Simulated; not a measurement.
# The band structure of 1T-BiSBr monolayer

1T-BiSBr monolayer, a = 4.049 Å in the plane. These bands were computed with PBE (a plane-wave cutoff of 420 eV and 12 × 12 × 1 k-points). Zero is the top of the valence band.

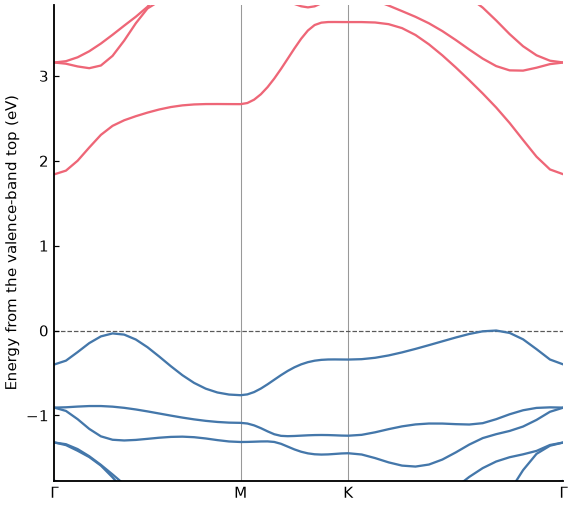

On the lines shown, the highest filled state is between Γ and K (about 31 % of the way from Γ), the lowest empty one at Γ. The gap between them is 1.84 eV and indirect; the smallest vertical gap is 2.24 eV, between Γ and M (about 6 % of the way from Γ). PBE as a rule gives too small a gap, so the measured one is probably larger. Spin–orbit coupling is left out.

```
point  highest filled (eV)  lowest empty (eV)  difference (eV)
    Γ                −0.40               1.84             2.24
    M                −0.76               2.67             3.43
    K                −0.34               3.63             3.98
```

Measured cost: 13 s on 2 threads of Arm Neoverse V1, shared host (SCF, bands and DOS, PBE-D3(BJ), BiSBr, 3 atoms, k-mesh 12×12×1, cutoff 420 eV).
